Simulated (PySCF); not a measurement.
**C7H8S: NMR shielding calculation**

- system: C7H8S
- method: GIAO HF/6-31G* NMR shielding, non-relativistic, gas phase (PySCF 2.14.0)

The geometry comes from this level: GFN2-xTB. It belongs to a series of runs on one base structure; here: HF/6-31G*; aux def2-universal-jkfit. Figures and captions count atoms from 1; the log counts them from 0 in places.

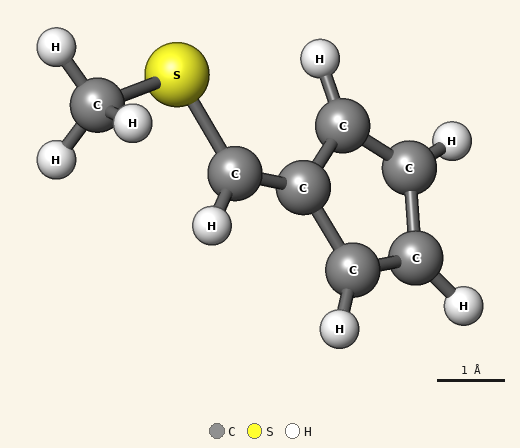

*The input geometry (ball-and-stick view, seen at a tilt).*

Bond lengths as drawn: C–C 1.35 to 1.45 Å, C–H 1.07 to 1.09 Å and C–S 1.73 to 1.82 Å.

**Input**
```
{"job": {"kind": "nmr", "xc": "HF", "basis": "6-31G*", "pop": true, "scf": {"aux": "def2-universal-jkfit"}}, "charge": 0, "multiplicity": 1}
C      3.416544     0.359045     0.177670
S      1.854288     0.194353     1.096862
C      0.740673     0.078501    -0.224316
C     -0.593105    -0.061773    -0.094854
C     -1.543513    -0.160651    -1.191607
C     -2.776209    -0.290484    -0.661786
C     -2.670418    -0.280079     0.783738
C     -1.373691    -0.143722     1.126735
H      3.573894    -0.524305    -0.434067
H      4.208613     0.443393     0.914441
H      3.385495     1.254980    -0.435182
H      1.200759     0.126866    -1.200697
H     -1.271629    -0.132021    -2.230166
H     -3.702614    -0.387217    -1.198941
H     -3.509961    -0.368876     1.449559
H     -0.946724    -0.099067     2.111201
```

The first line tells a small driver script what to run in PySCF; the rest is the geometry in Å.

Launch command:
```bash
OMP_NUM_THREADS=1 python <driver script> task.json out
```

**What the program printed**
```
final grid: 133184 points
cycle   1  E = -667.0747657022  dE =  2.310e+00  |g| = 5.198e-01  |ddm| = 3.899e+00
cycle   2  E = -667.1651569187  dE = -9.039e-02  |g| = 2.469e-01  |ddm| = 9.403e-01
cycle   3  E = -667.1809552189  dE = -1.580e-02  |g| = 9.236e-02  |ddm| = 4.060e-01
cycle   4  E = -667.1843731987  dE = -3.418e-03  |g| = 2.482e-02  |ddm| = 1.685e-01
cycle   5  E = -667.1846352057  dE = -2.620e-04  |g| = 8.505e-03  |ddm| = 4.024e-02
cycle   6  E = -667.1847195908  dE = -8.439e-05  |g| = 3.937e-03  |ddm| = 2.992e-02
cycle   7  E = -667.1847338398  dE = -1.425e-05  |g| = 1.780e-03  |ddm| = 1.270e-02
cycle   8  E = -667.1847359287  dE = -2.089e-06  |g| = 4.236e-04  |ddm| = 5.394e-03
cycle   9  E = -667.1847360782  dE = -1.495e-07  |g| = 1.662e-04  |ddm| = 1.311e-03
cycle  10  E = -667.1847360990  dE = -2.082e-08  |g| = 6.134e-05  |ddm| = 5.101e-04
cycle  11  E = -667.1847361021  dE = -3.103e-09  |g| = 1.795e-05  |ddm| = 1.906e-04
cycle  12  E = -667.1847361024  dE = -2.769e-10  |g| = 7.853e-06  |ddm| = 5.357e-05
converged SCF energy = -667.1847361024

GIAO shielding tensors (ppm)
atom      isotropic    diamagn.    paramagn.     s11        s22        s33       span
  0 C      183.863     252.215     -68.353    164.773    185.991    200.825     36.052
  1 S      601.502    1056.406    -454.905    449.614    556.178    798.712    349.098
  2 C       59.187     264.830    -205.643    -33.745     59.082    152.224    185.969
  3 C       68.024     252.344    -184.320    -28.496     71.463    161.104    189.601
  4 C       80.737     259.550    -178.813    -26.708    102.608    166.310    193.018
  5 C       75.079     262.183    -187.104    -28.668     84.708    169.199    197.868
  6 C       72.105     262.269    -190.164    -32.345     80.617    168.042    200.387
  7 C       85.072     259.943    -174.872    -22.866    102.375    175.706    198.572
  8 H       30.625      30.596       0.030     25.563     29.016     37.296     11.733
  9 H       31.085      29.964       1.121     26.173     28.100     38.983     12.809
 10 H       30.628      30.598       0.030     25.567     29.021     37.296     11.729
 11 H       26.430      34.860      -8.430     22.555     24.713     32.022      9.467
 12 H       26.811      31.212      -4.401     24.928     26.332     29.174      4.246
 13 H       26.639      29.338      -2.698     24.920     25.541     29.457      4.537
 14 H       26.435      29.604      -3.169     24.712     25.218     29.374      4.662
 15 H       26.309      31.426      -5.117     23.089     25.190     30.648      7.559
```

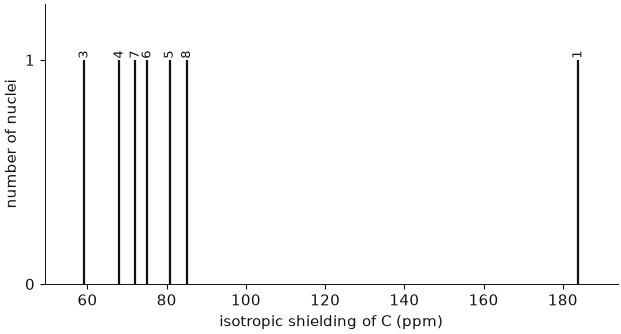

*Isotropic shieldings of the carbon nuclei in this fixed geometry, labelled by atom number; shielding grows to the right, so chemical shift grows to the left.*

The least shielded is C3 (59.2 ppm), the most shielded C1 (183.9 ppm).

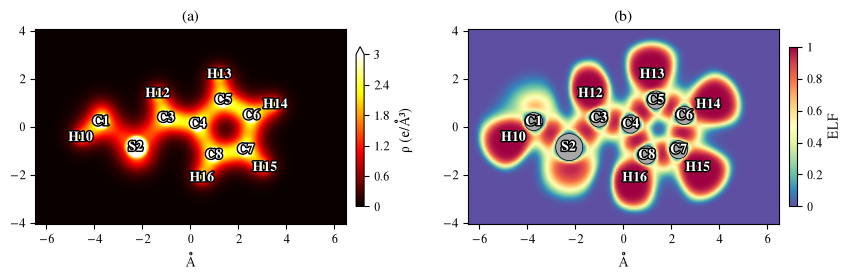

*(a) total electron density; (b) electron localisation function on the plane of atoms C7, C6 and H14. Grey discs, where drawn, cover atomic cores.*

The section cuts through C, S and H sites. C–C (1.35 Å): ρ is about 2.3 e/Å³ halfway; the ELF peaks at about 0.95 between the atoms; a multiple bond by its length, whose ELF region spreads away from the axis. C–C (1.45 Å): ρ at the midpoint is about 2 e/Å³; the ELF peaks at about 0.95 between the atoms, which marks a covalent bond.

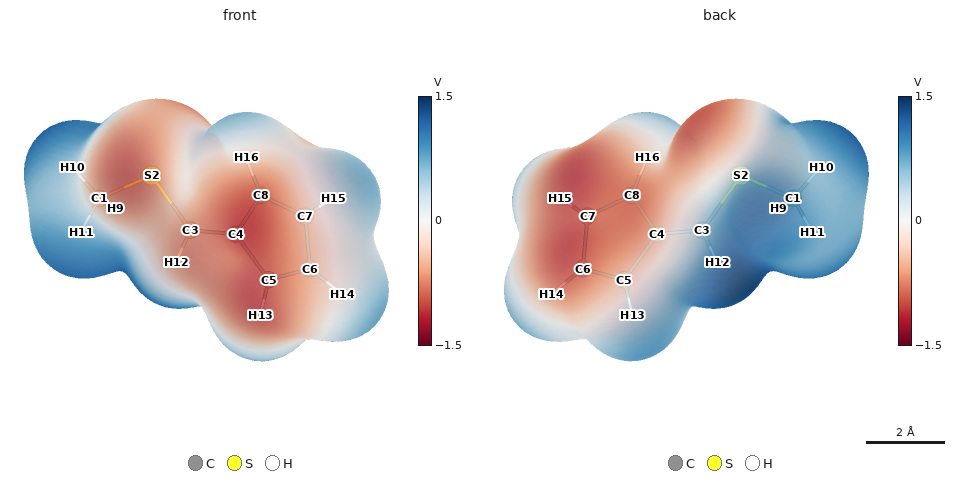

*The molecular electrostatic potential painted on the density surface at 0.002 e/bohr³, seen at a tilt and from behind; the colour scale runs from red (negative) to blue (positive).*

Its dipole moment is 2.47 D.

**Results in brief**

| quantity | value |
| --- | --- |
| outcome | converged |
| total energy | −667.184736 hartree |
| HOMO | −7.98 eV |
| LUMO | 2.06 eV |
| dipole moment | 2.47 D |
| isotropic shielding, C | 59.2 to 183.9 ppm |
| isotropic shielding, S | 601.5 ppm |
| isotropic shielding, H | 26.3 to 31.1 ppm |
| hardware | 1 CPU thread, shared host |
| wall time | 14 s |
| peak memory | 0.64 GiB |

**Notes**

Settings chosen away from the usual ones: HF/6-31G*; aux def2-universal-jkfit.

Hardware used: one thread of Arm Neoverse V1. The machine was shared with other jobs.
